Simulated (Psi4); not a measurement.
**PNH4: single-point calculation**

System: PNH4, SMILES N=[PH3].
Method: HF/cc-pCVQZ, RHF (Psi4 1.11).

The geometry comes from this level: GFN2-xTB.

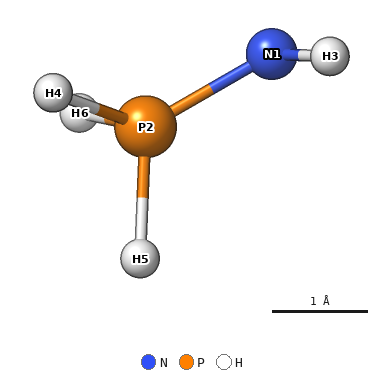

Figure 1. The structure (ball-and-stick view, seen at an oblique angle; atoms are numbered from 1 in the order of the input).

**Results in brief**

```csv
quantity,value
outcome,converged
total energy,−397.521270 hartree
basis functions,313
HOMO,−10.01 eV
LUMO,2.92 eV
dipole moment,3.30 D
hardware,"1 thread of Intel Xeon @ 2.50GHz (Skylake/Cascade Lake), 64 GiB of memory available, shared host"
wall time,6.3 s
peak memory,0.52 GiB
```

**Input (input.in)**
```
memory 1600 mb

molecule molecule1 {
  N      0.614450    -0.712610     0.868100
  P     -0.156770     0.225050    -0.081540
  H      1.035260    -1.519270     0.433750
  H     -1.299680    -0.179570    -0.781270
  H      0.465280     0.930830    -1.118320
  H     -0.658550     1.255570     0.679280
  units angstrom
  symmetry c1
}

set basis cc-pCVQZ
set puream true
set scf_type df

result, w = energy("hf", return_wfn=True)
print_variables()
```

Run as:
```bash
psi4 -n 1 input.in input.out
```

**Output**
```
Psi4 1.11 release

   => Loading Basis Set <=

    Name: CC-PCVQZ
    Role: ORBITAL
    Keyword: BASIS

         ---------------------------------------------------------
                                   SCF
                              RHF Reference
                        1 Threads,   1525 MiB Core
         ---------------------------------------------------------

  ==> Geometry <==

    Molecular point group: c1
    Full point group: C1

    Geometry (in Angstrom), charge = 0, multiplicity = 1:

       Center              X                  Y                   Z               Mass
    ------------   -----------------  -----------------  -----------------  -----------------
         N            0.547376224623    -0.661257093024     0.687767634191    14.003074004430
         P           -0.223843775377     0.276402906976    -0.261872365809    30.973761998420
         H            0.968186224623    -1.467917093024     0.253417634191     1.007825032230
         H           -1.366753775377    -0.128217093024    -0.961602365809     1.007825032230
         H            0.398206224623     0.982182906976    -1.298652365809     1.007825032230
         H           -0.725623775377     1.306922906976     0.498947634191     1.007825032230

  Running in c1 symmetry.

  Rotational constants: A =      3.18185  B =      0.53889  C =      0.52543 [cm^-1]
  Rotational constants: A =  95389.37926  B =  16155.61816  C =  15752.02553 [MHz]
  Nuclear repulsion =   66.191009531758780

  Charge       = 0
  Multiplicity = 1
  Electrons    = 26
  Nalpha       = 13
  Nbeta        = 13

  ==> Algorithm <==

  SCF Algorithm Type is DF.
  DIIS enabled.
  MOM disabled.
  Fractional occupation disabled.
  Guess Type is SAD.
  Energy threshold   = 1.00e-06
  Density threshold  = 1.00e-06
  Integral threshold = 1.00e-12

  ==> Primary Basis <==

  Basis Set: CC-PCVQZ
    Blend: CC-PCVQZ
    Number of shells: 93
    Number of basis functions: 313
    Number of Cartesian functions: 383
    Spherical Harmonics?: true
    Max angular momentum: 4

   => Loading Basis Set <=

    Name: (CC-PCVQZ AUX)
    Role: JKFIT
    Keyword: DF_BASIS_SCF

  ==> Integral Setup <==

  DFHelper Memory: AOs need 0.213 GiB; user supplied 1.118 GiB.
  SCF_SUBTYPE=INCORE selected. In-core MEM_DF algorithm will be used.
  Using in-core AOs.

  ==> MemDFJK: Density-Fitted J/K Matrices <==

    J tasked:                   Yes
    K tasked:                   Yes
    wK tasked:                   No
    Memory [MiB]:              1144
    Algorithm:                 Core
    Schwarz Cutoff:           1E-12
    Mask sparsity (%):       4.8546
    Fitting Condition:        1E-10

   => Auxiliary Basis Set <=

  Basis Set: (CC-PCVQZ AUX)
    Blend: DEF2-UNIVERSAL-JKFIT
    Number of shells: 87
    Number of basis functions: 277
    Number of Cartesian functions: 328
    Spherical Harmonics?: true
    Max angular momentum: 4

  Minimum eigenvalue in the overlap matrix is 2.9799557967E-05.
  Reciprocal condition number of the overlap matrix is 3.9384880199E-06.
    Using symmetric orthogonalization.

  ==> Pre-Iterations <==

  SCF Guess: Superposition of Atomic Densities via on-the-fly atomic UHF (no occupation information).

   -------------------------
    Irrep   Nso     Nmo
   -------------------------
     A        313     313
   -------------------------
    Total     313     313
   -------------------------

  ==> Iterations <==

                           Total Energy        Delta E     RMS |[F,P]|

   @DF-RHF iter SAD:  -397.24853630085238   -3.97249e+02   0.00000e+00
   @DF-RHF iter   1:  -397.35332004529539   -1.04784e-01   1.86630e-03 ADIIS/DIIS
   @DF-RHF iter   2:  -397.44233620088795   -8.90162e-02   1.33578e-03 ADIIS/DIIS
   @DF-RHF iter   3:  -397.51907727930364   -7.67411e-02   1.57639e-04 ADIIS/DIIS
   @DF-RHF iter   4:  -397.52108300395082   -2.00572e-03   4.05270e-05 DIIS
   @DF-RHF iter   5:  -397.52125867642525   -1.75672e-04   8.76873e-06 DIIS
   @DF-RHF iter   6:  -397.52126923868104   -1.05623e-05   2.54365e-06 DIIS
   @DF-RHF iter   7:  -397.52127026382493   -1.02514e-06   8.67492e-07 DIIS
   @DF-RHF iter   8:  -397.52127040730983   -1.43485e-07   2.38657e-07 DIIS
  Energy and wave function converged.

  ==> Post-Iterations <==

    Orbital Energies [Eh]
    ---------------------

    Doubly Occupied:

       1A    -80.003501     2A    -15.491721     3A     -7.539732
       4A     -5.436670     5A     -5.436186     6A     -5.435139
       7A     -1.124369     8A     -0.849038     9A     -0.629896
      10A     -0.582050    11A     -0.560694    12A     -0.412267
      13A     -0.368001

    Virtual:

      14A      0.107488    15A      0.117552    16A      0.165209
      17A      0.176753    18A      0.183422    19A      0.218133
      20A      0.219274    21A      0.332804    22A      0.338767
      23A      0.349673    24A      0.361580    25A      0.382888
      26A      0.410361    27A      0.441822    28A      0.470729
      29A      0.511121    30A      0.565515    31A      0.567347
      32A      0.607126    33A      0.682880    34A      0.707351
      35A      0.709630    36A      0.771680    37A      0.792597
      38A      0.794842    39A      0.812113    40A      0.846084
      41A      0.855438    42A      0.919819    43A      0.941880
      44A      0.994423    45A      1.008053    46A      1.031251
      47A      1.051689    48A      1.116473    49A      1.140403
      50A      1.162826    51A      1.175091    52A      1.201245
      53A      1.234492    54A      1.249781    55A      1.318285
      56A      1.323792    57A      1.356931    58A      1.378392
      59A      1.391101    60A      1.422600    61A      1.426071
      62A      1.517472    63A      1.543879    64A      1.566898
      65A      1.624338    66A      1.665662    67A      1.673722
      68A      1.704694    69A      1.846851    70A      1.869983
      71A      1.947291    72A      2.157987    73A      2.159799
      74A      2.173002    75A      2.246014    76A      2.246611
      77A      2.269666    78A      2.297044    79A      2.360476
      80A      2.449815    81A      2.451898    82A      2.480643
      83A      2.505695    84A      2.530708    85A      2.543076
      86A      2.587388    87A      2.589565    88A      2.613030
      89A      2.662887    90A      2.664654    91A      2.691419
      92A      2.728277    93A      2.743990    94A      2.762872
      95A      2.801632    96A      2.805654    97A      2.838194
      98A      2.857878    99A      2.870126   100A      2.911905
     101A      2.943986   102A      2.978855   103A      3.001081
     104A      3.029918   105A      3.038145   106A      3.043909
     107A      3.085459   108A      3.138840   109A      3.144823
     110A      3.164142   111A      3.202512   112A      3.215100
     113A      3.304678   114A      3.330222   115A      3.375466
     116A      3.399150   117A      3.421458   118A      3.506657
     119A      3.595773   120A      3.620465   121A      3.643309
     122A      3.714873   123A      3.771328   124A      3.797531
     125A      3.898674   126A      3.935144   127A      3.985712
     128A      4.008012   129A      4.026421   130A      4.094014
     131A      4.172053   132A      4.207616   133A      4.234021
     134A      4.289762   135A      4.376649   136A      4.426889
     137A      4.458542   138A      4.539419   139A      4.619228
     140A      4.895325   141A      4.956011   142A      5.365000
     143A      5.403678   144A      6.045936   145A      6.076165
     146A      6.111506   147A      6.131502   148A      6.147051
     149A      6.149586   150A      6.171133   151A      6.188514
     152A      6.261109   153A      6.266872   154A      6.521786
     155A      6.599163   156A      6.630124   157A      6.661169
     158A      6.680308   159A      6.722335   160A      6.793863
     161A      6.825141   162A      6.878743   163A      6.910043
     164A      7.014908   165A      7.040373   166A      7.086284
     167A      7.115634   168A      7.207824   169A      7.257325
     170A      7.272177   171A      7.342918   172A      7.462159
     173A      7.601348   174A      7.602575   175A      7.697961
     176A      7.719343   177A      7.739849   178A      7.884843
     179A      7.889474   180A      7.947959   181A      7.965625
     182A      8.002502   183A      8.042326   184A      8.078548
     185A      8.081485   186A      8.196382   187A      8.248401
     188A      8.278158   189A      8.278704   190A      8.317480
     191A      8.344072   192A      8.346928   193A      8.364793
     194A      8.447449   195A      8.455257   196A      8.504898
     197A      8.580403   198A      8.592728   199A      8.647828
     200A      8.662195   201A      8.681329   202A      8.736364
     203A      8.807663   204A      8.835781   205A      8.885536
     206A      8.886419   207A      8.892676   208A      8.964507
     209A      9.014289   210A      9.095187   211A      9.105776
     212A      9.209432   213A      9.230025   214A      9.246459
     215A      9.311133   216A      9.338768   217A      9.366325
     218A      9.388966   219A      9.464486   220A      9.491821
     221A      9.531288   222A      9.538839   223A      9.625381
     224A      9.739496   225A      9.766613   226A      9.982523
     227A     10.079746   228A     10.157799   229A     10.289221
     230A     10.519033   231A     10.635740   232A     10.940569
     233A     11.045223   234A     11.226564   235A     12.123485
     236A     12.191482   237A     12.256537   238A     13.208311
     239A     15.026229   240A     15.099027   241A     15.563152
     242A     15.591066   243A     16.764683   244A     16.787858
     245A     16.859498   246A     16.951111   247A     17.124507
     248A     17.132029   249A     17.341088   250A     24.336717
     251A     26.670548   252A     27.035603   253A     27.621732
     254A     27.676583   255A     28.121437   256A     28.244083
     257A     28.267000   258A     28.401546   259A     37.356644
     260A     37.407324   261A     37.574412   262A     38.059303
     263A     38.304446   264A     40.886017   265A     40.931210
     266A     41.405928   267A     47.290591   268A     47.290792
     269A     47.297169   270A     47.297543   271A     47.300295
     272A     47.301686   273A     47.303159   274A     47.305858
     275A     47.307103   276A     49.672657   277A     57.676256
     278A     57.693908   279A     57.735710   280A     57.763858
     281A     57.832877   282A     57.833570   283A     57.969981
     284A     69.569025   285A     80.664209   286A     80.706968
     287A     81.012257   288A     81.111539   289A     81.188861
     290A     92.149565   291A     92.439628   292A     93.307210
     293A    112.466032   294A    112.468118   295A    112.476005
     296A    112.476393   297A    112.497907   298A    112.508479
     299A    112.545752   300A    126.460653   301A    126.493882
     302A    126.847931   303A    157.403286   304A    157.432178
     305A    157.525472   306A    157.781356   307A    157.917660
     308A    166.523085   309A    310.008570   310A    310.242444
     311A    310.946134   312A    329.880413   313A    687.676989

    Final Occupation by Irrep:
              A
    DOCC [    13 ]
    NA   [    13 ]
    NB   [    13 ]

  @DF-RHF Final Energy:  -397.52127040730983

   => Energetics <=

    Nuclear Repulsion Energy =             66.1910095317587803
    One-Electron Energy =                -679.6861121952258600
    Two-Electron Energy =                 215.9738322561572375
    Total Energy =                       -397.5212704073097711

Computation Completed

Properties will be evaluated at   0.000000,   0.000000,   0.000000 [a0]

Properties computed using the SCF density matrix

 Multipole Moments:

 ------------------------------------------------------------------------------------
     Multipole            Electronic (a.u.)      Nuclear  (a.u.)        Total (a.u.)
 ------------------------------------------------------------------------------------

 L = 1.  Multiply by 2.5417464519 to convert [e a0] to [Debye]
 Dipole X            :         -0.0205755           -0.4762264           -0.4968019
 Dipole Y            :          0.0510000            0.3972499            0.4482499
 Dipole Z            :          0.0629088           -1.1746566           -1.1117478
 Magnitude           :                                                    1.2975837

 ------------------------------------------------------------------------------------

	total time  =          5 seconds =       0.08 minutes

  Variable Map:
  ----------------------------------------------------------------------------
  "CURRENT ENERGY"           =>    -397.521270407310
  "CURRENT REFERENCE ENERGY" =>    -397.521270407310
  "DD SOLVATION ENERGY"      =>       0.000000000000
  "HF KINETIC ENERGY"        =>     397.528871728118
  "HF POTENTIAL ENERGY"      =>    -795.050142135428
  "HF TOTAL ENERGY"          =>    -397.521270407310
  "HF VIRIAL RATIO"          =>       1.999980878569
  "NUCLEAR REPULSION ENERGY" =>      66.191009531759
  "ONE-ELECTRON ENERGY"      =>    -679.686112195226
  "PCM POLARIZATION ENERGY"  =>       0.000000000000
  "PE ENERGY"                =>       0.000000000000
  "SCF ITERATION ENERGY"     =>    -397.521270407310
  "SCF ITERATIONS"           =>       8.000000000000
  "SCF TOTAL ENERGY"         =>    -397.521270407310
  "TWO-ELECTRON ENERGY"      =>     215.973832256157

  Array Variable Map:
  ----------------------------------------------------------------------------
  "CURRENT DIPOLE"           =>      -0.496801949731 ... -1.111747824129 1 by 3
  "SCF DIPOLE"               =>      -0.496801949731 ... -1.111747824129 1 by 3
  "SCF TOTAL ENERGIES"       =>    -397.248536300852 ... -397.521270407310 1 by 9

    Psi4 run time: 0:00:04.84
```

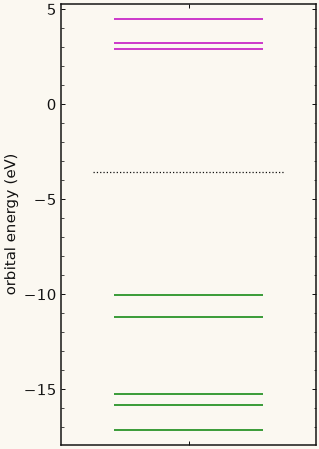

Figure 2. Orbital energies near the frontier; the dotted line parts filled from empty levels, and levels within 0.02 eV of each other stand side by side. Highest filled −10.01 eV, lowest empty 2.92 eV, 12.93 eV apart.
